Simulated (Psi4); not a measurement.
Run report: C$_{2}$H$_{3}$NOS$_{2}$, interaction calculation (part 1 of 2)

System: C$_{2}$H$_{3}$NOS$_{2}$, SMILES C#CN.O=S=S.
Method: SCAN/cc-pVTZ, RKS, dispersion D4 (Psi4 1.11).

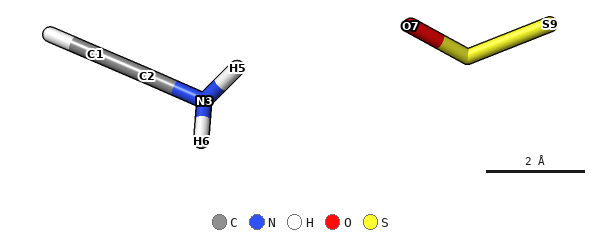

**Figure 1.** The structure as given in the input (stick view, seen at a tilt; atoms are numbered from 1 in the order of the input).

**Key numbers**

```csv
quantity,value
outcome,converged
basis functions,230
hardware,"1 thread of AMD EPYC (Zen 3), 24 GiB of memory available, shared host"
wall time,65 s
peak memory,1.4 GiB
```

**Input file (job.in)**
```
memory 1600 MB

molecule {
  0 1
  C     -1.175720    -0.467020    -0.699300
  C     -0.190120    -0.142320    -0.093000
  N      0.916580     0.157980     0.607300
  H     -2.047420    -0.749720    -1.237100
  H      1.721180     0.401180     0.049300
  H      0.775480     0.799880     1.372800
  --
  0 1
  O      5.338530    -0.133860    -0.172190
  S      6.306460    -0.796030     0.677920
  S      8.126560    -0.363600     0.295260
  symmetry c1
  no_reorient
  no_com
}

set globals {
  basis cc-pVTZ
}

energy_value, wavefunction = energy("scan-d4", bsse_type='nocp', return_wfn=True)
```

Launch command:
```bash
psi4 -n 1 job.in job.out
```

**The program's output**
```
Psi4 1.11 release

  //>>>>>>>>>>>>>>>>>>>>>>>>>>>>>>>>>>>//
  //   ManyBody Setup: N-Body Levels 2 //
  //<<<<<<<<<<<<<<<<<<<<<<<<<<<<<<<<<<<//

    Model chemistry "(auto)" (§A):          3
        Number of 1-body computations:      2 (nocp: 2, cp: 0, vmfc_compute: 0)
        Number of 2-body computations:      1 (nocp: 1, cp: 0, vmfc_compute: 0)

    -----------------------------------------------------------------------
                               Psi4 1.11 release

    h
    h
    h

    -----------------------------------------------------------------------

    Memory:     1.5 GiB
    Threads:    1
                ecpint, einsums, f̶o̶r̶t̶e̶, gauxc, gcp, g̶d̶m̶a̶, geometric, g̶p̶u̶_̶d̶f̶c̶c̶,
                i̶n̶t̶e̶g̶r̶a̶t̶o̶r̶x̶x̶, i̶p̶i̶, libefp, m̶d̶i̶, m̶p̶2̶d̶, m̶r̶c̶c̶, ooo,
                o̶p̶e̶n̶f̶e̶r̶m̶i̶o̶n̶p̶s̶i̶4̶, pcmsolver, p̶s̶i̶4̶f̶o̶c̶k̶c̶i̶, p̶s̶i̶x̶a̶s̶,
                p̶y̶e̶i̶n̶s̶u̶m̶s̶, r̶e̶s̶p̶, s̶i̶m̶i̶n̶t̶, s̶n̶s̶m̶p̶2̶,
                v̶2̶r̶d̶m̶_̶c̶a̶s̶s̶c̶f̶

   => Loading Basis Set <=

    Name: CC-PVTZ
    Role: ORBITAL
    Keyword: BASIS

   => SCAN-D4(BJ,EEQ)ATM: Empirical Dispersion <=

        a1 =       0.629309
        a2 =       6.312840
       alp =      16.000000
        s6 =       1.000000
        s8 =       1.461261
        s9 =       1.000000
        ga =       3.000000
        gc =       2.000000
        wf =       6.000000

         ---------------------------------------------------------
                                   SCF
                              RKS Reference
                        1 Threads,   1525 MiB Core
         ---------------------------------------------------------

  ==> Geometry <==

    Molecular point group: c1
    Full point group: C1

    Geometry (in Bohr), charge = 0, multiplicity = 1:

       Center              X                  Y                   Z               Mass
    ------------   -----------------  -----------------  -----------------  -----------------
         C           -2.221788800223    -0.882539895111    -1.321485479533    12.000000000000
         C           -0.359274730972    -0.268945822175    -0.175744529668    12.000000000000
         N            1.732085172072     0.298538933300     1.147630675990    14.003074004430
         H           -3.869063063785    -1.416765470778    -2.337780189804     1.007825032230
         H            3.252558812615     0.758120327011     0.093163497985     1.007825032230
         H            1.465444815770     1.511554133231     2.594216025029     1.007825032230

  Running in c1 symmetry.

  Rotational constants: A =      8.54223  B =      0.31015  C =      0.30536 [cm^-1]
  Rotational constants: A = 256089.73016  B =   9298.11385  C =   9154.36894 [MHz]
  Nuclear repulsion =   59.683428471777205

  Charge       = 0
  Multiplicity = 1
  Electrons    = 22
  Nalpha       = 11
  Nbeta        = 11

  ==> Algorithm <==

  SCF Algorithm Type is DF.
  DIIS enabled.
  MOM disabled.
  Fractional occupation disabled.
  Guess Type is SAD.
  Energy threshold   = 1.00e-06
  Density threshold  = 1.00e-06
  Integral threshold = 1.00e-12

  ==> Primary Basis <==

  Basis Set: CC-PVTZ
    Blend: CC-PVTZ
    Number of shells: 48
    Number of basis functions: 132
    Number of Cartesian functions: 150
    Spherical Harmonics?: true
    Max angular momentum: 3

  ==> DFT Potential <==

   => LibXC <=

    Version 7.1.2

   => Composite Functional: SCAN-D4BJEEQATM <=

    Deriv               =              1
    GGA                 =           TRUE
    Meta                =           TRUE

    Exchange Hybrid     =          FALSE
    MP2 Hybrid          =          FALSE

   => Exchange Functionals <=

    1.0000   XC_MGGA_X_SCAN

   => Correlation Functionals <=

    1.0000   XC_MGGA_C_SCAN

   => LibXC Density Thresholds  <==

    XC_MGGA_C_SCAN:  1.00E-15
    XC_MGGA_X_SCAN:  1.00E-15

   => Molecular Quadrature <=

    Radial Scheme          =       TREUTLER
    Pruning Scheme         =           NONE
    Nuclear Scheme         =       TREUTLER

    Blocking Scheme        =         OCTREE
    BS radius alpha        =              1
    Pruning alpha          =              1
    Radial Points          =             75
    Spherical Points       =            302
    Total Points           =         130301
    Total Blocks           =           1034
    Max Points             =            256
    Max Functions          =            132
    Weights Tolerance      =       1.00E-15

   => Loading Basis Set <=

    Name: (CC-PVTZ AUX)
    Role: JKFIT
    Keyword: DF_BASIS_SCF

  ==> Integral Setup <==

  DFHelper Memory: AOs need 0.046 GiB; user supplied 0.070 GiB.
  SCF_SUBTYPE=INCORE selected. In-core MEM_DF algorithm will be used.
  Using in-core AOs.

  ==> MemDFJK: Density-Fitted J/K Matrices <==

    J tasked:                   Yes
    K tasked:                    No
    wK tasked:                   No
    Memory [MiB]:                71
    Algorithm:                 Core
    Schwarz Cutoff:           1E-12
    Mask sparsity (%):       1.7332
    Fitting Condition:        1E-10

   => Auxiliary Basis Set <=

  Basis Set: (CC-PVTZ AUX)
    Blend: CC-PVTZ-JKFIT
    Number of shells: 105
    Number of basis functions: 327
    Number of Cartesian functions: 393
    Spherical Harmonics?: true
    Max angular momentum: 4

  Cached 100.0% of DFT collocation blocks in 1.048 [GiB].

  Minimum eigenvalue in the overlap matrix is 1.1402137733E-04.
  Reciprocal condition number of the overlap matrix is 1.8385758588E-05.
    Using symmetric orthogonalization.

  ==> Pre-Iterations <==

  SCF Guess: Superposition of Atomic Densities via on-the-fly atomic UHF (no occupation information).

   -------------------------
    Irrep   Nso     Nmo
   -------------------------
     A        132     132
   -------------------------
    Total     132     132
   -------------------------

  ==> Iterations <==

                           Total Energy        Delta E     RMS |[F,P]|

   @DF-RKS iter SAD:  -132.12949847839383   -1.32129e+02   0.00000e+00
   @DF-RKS iter   1:  -132.33024575553193   -2.00747e-01   6.50115e-03 DIIS/ADIIS
   @DF-RKS iter   2:  -132.21779076401683    1.12455e-01   7.23840e-03 DIIS/ADIIS
   @DF-RKS iter   3:  -132.66647812943478   -4.48687e-01   7.73063e-04 DIIS/ADIIS
   @DF-RKS iter   4:  -132.66414122790559    2.33690e-03   9.06908e-04 DIIS/ADIIS
   @DF-RKS iter   5:  -132.67129211272680   -7.15088e-03   1.51560e-04 DIIS/ADIIS
   @DF-RKS iter   6:  -132.67143385093883   -1.41738e-04   6.83200e-05 DIIS
   @DF-RKS iter   7:  -132.67147125313741   -3.74022e-05   1.22643e-05 DIIS
   @DF-RKS iter   8:  -132.67147244018682   -1.18705e-06   1.19405e-06 DIIS
   @DF-RKS iter   9:  -132.67147245410476   -1.39179e-08   2.81521e-07 DIIS
  Energy and wave function converged.

  ==> Post-Iterations <==

   Electrons on quadrature grid:
      Ntotal   =   21.9999986148 ; deviation = -1.385e-06

    Orbital Energies [Eh]
    ---------------------

    Doubly Occupied:

       1A    -14.181605     2A    -10.050976     3A    -10.001186
       4A     -0.897238     5A     -0.694096     6A     -0.535048
       7A     -0.498631     8A     -0.462751     9A     -0.332951
      10A     -0.246879    11A     -0.201058

    Virtual:

      12A      0.027847    13A      0.033054    14A      0.069791
      15A      0.108413    16A      0.117115    17A      0.185027
      18A      0.232582    19A      0.286688    20A      0.318234
      21A      0.319287    22A      0.376271    23A      0.399702
      24A      0.419110    25A      0.453318    26A      0.458640
      27A      0.489988    28A      0.503647    29A      0.531947
      30A      0.618285    31A      0.624926    32A      0.638747
      33A      0.657127    34A      0.704493    35A      0.802084
      36A      0.863136    37A      0.903580    38A      0.906299
      39A      0.940056    40A      0.945588    41A      0.994079
      42A      1.013940    43A      1.098410    44A      1.183226
      45A      1.218811    46A      1.332900    47A      1.332933
      48A      1.388834    49A      1.477247    50A      1.502978
      51A      1.529019    52A      1.542711    53A      1.629215
      54A      1.678695    55A      1.814785    56A      1.847627
      57A      2.050694    58A      2.072066    59A      2.134520
      60A      2.353990    61A      2.358048    62A      2.371359
      63A      2.527875    64A      2.577021    65A      2.595917
      66A      2.599911    67A      2.661386    68A      2.726703
      69A      2.753529    70A      2.805784    71A      2.823546
      72A      2.859078    73A      2.918348    74A      2.976745
      75A      2.987523    76A      2.997274    77A      3.031929
      78A      3.033540    79A      3.042413    80A      3.114499
      81A      3.120688    82A      3.238363    83A      3.257868
      84A      3.287794    85A      3.334062    86A      3.344724
      87A      3.375449    88A      3.394306    89A      3.444985
      90A      3.580660    91A      3.634084    92A      3.637126
      93A      3.695793    94A      3.810691    95A      3.859345
      96A      3.907400    97A      3.989810    98A      4.020312
      99A      4.046141   100A      4.134688   101A      4.151609
     102A      4.255536   103A      4.299266   104A      4.306892
     105A      4.468948   106A      4.481591   107A      4.525069
     108A      4.548266   109A      4.700650   110A      4.706650
     111A      4.794091   112A      4.906246   113A      4.953827
     114A      5.111222   115A      5.402985   116A      5.427505
     117A      5.541701   118A      5.701440   119A      5.795778
     120A      5.866975   121A      5.965022   122A      6.098970
     123A      6.109747   124A      6.152660   125A      6.315993
     126A      6.344500   127A      6.553341   128A      6.815544
     129A      6.908843   130A      8.753994   131A     14.004436
     132A     16.738604

    Final Occupation by Irrep:
              A
    DOCC [    11 ]
    NA   [    11 ]
    NB   [    11 ]

  @DF-RKS Final Energy:  -132.67147245410476

   => Energetics <=

    Nuclear Repulsion Energy =             59.6834284717772050
    One-Electron Energy =                -296.2260250454575043
    Two-Electron Energy =                 122.6577973726428468
    DFT Exchange-Correlation Energy =     -18.7863522658586497
    Empirical Dispersion Energy =          -0.0003209872086638
    VV10 Nonlocal Energy =                  0.0000000000000000
    Total Energy =                       -132.6714724541047588

Computation Completed

Properties will be evaluated at   0.000000,   0.000000,   0.000000 [a0]

Properties computed using the SCF density matrix

 Multipole Moments:

 ------------------------------------------------------------------------------------
     Multipole            Electronic (a.u.)      Nuclear  (a.u.)        Total (a.u.)
 ------------------------------------------------------------------------------------

 L = 1.  Multiply by 2.5417464519 to convert [e a0] to [Debye]
 Dipole X            :          2.9982981           -2.5128444            0.4854537
 Dipole Y            :          4.5087701           -3.9662328            0.5425374
 Dipole Z            :          0.7837510           -0.6003660            0.1833850
 Magnitude           :                                                    0.7507610

 ------------------------------------------------------------------------------------

	total time  =         14 seconds =       0.23 minutes

    Psi4 run time: 0:00:13.65

    -----------------------------------------------------------------------
                               Psi4 1.11 release

    h
    h
    h

    -----------------------------------------------------------------------

    Memory:     1.5 GiB
    Threads:    1
                ecpint, einsums, f̶o̶r̶t̶e̶, gauxc, gcp, g̶d̶m̶a̶, geometric, g̶p̶u̶_̶d̶f̶c̶c̶,
                i̶n̶t̶e̶g̶r̶a̶t̶o̶r̶x̶x̶, i̶p̶i̶, libefp, m̶d̶i̶, m̶p̶2̶d̶, m̶r̶c̶c̶, ooo,
                o̶p̶e̶n̶f̶e̶r̶m̶i̶o̶n̶p̶s̶i̶4̶, pcmsolver, p̶s̶i̶4̶f̶o̶c̶k̶c̶i̶, p̶s̶i̶x̶a̶s̶,
                p̶y̶e̶i̶n̶s̶u̶m̶s̶, r̶e̶s̶p̶, s̶i̶m̶i̶n̶t̶, s̶n̶s̶m̶p̶2̶,
                v̶2̶r̶d̶m̶_̶c̶a̶s̶s̶c̶f̶

  ==> Geometry <==

    Molecular point group: c1
    Full point group: C1

    Geometry (in Bohr), charge = 0, multiplicity = 1:

       Center              X                  Y                   Z               Mass
    ------------   -----------------  -----------------  -----------------  -----------------
         O           10.088359612540    -0.252958739154    -0.325391941543    15.994914619570
         S           11.917482221155    -1.504278687648     1.281083134970    31.972071174400
         S           15.356972742101    -0.687104419217     0.557960535803    31.972071174400

  Running in c1 symmetry.

  Rotational constants: A =      1.21642  B =      0.00436  C =      0.00434 [cm^-1]
  Rotational constants: A =  36467.47796  B =    130.65039  C =    130.21169 [MHz]
  Nuclear repulsion =  141.589753234135060

  Charge       = 0
  Multiplicity = 1
  Electrons    = 40
  Nalpha       = 20
  Nbeta        = 20

  ==> Primary Basis <==

  Basis Set: CC-PVTZ
    Blend: CC-PVTZ
    Number of shells: 34
    Number of basis functions: 98
    Number of Cartesian functions: 113
    Spherical Harmonics?: true
    Max angular momentum: 3

   => Molecular Quadrature <=

    Radial Scheme          =       TREUTLER
    Pruning Scheme         =           NONE
    Nuclear Scheme         =       TREUTLER

    Blocking Scheme        =         OCTREE
    BS radius alpha        =              1
    Pruning alpha          =              1
    Radial Points          =             75
    Spherical Points       =            302
    Total Points           =          63259
    Total Blocks           =            542
    Max Points             =            255
    Max Functions          =             98
    Weights Tolerance      =       1.00E-15

  ==> Integral Setup <==

  DFHelper Memory: AOs need 0.026 GiB; user supplied 0.718 GiB.
  SCF_SUBTYPE=INCORE selected. In-core MEM_DF algorithm will be used.
  Using in-core AOs.

  ==> MemDFJK: Density-Fitted J/K Matrices <==
```
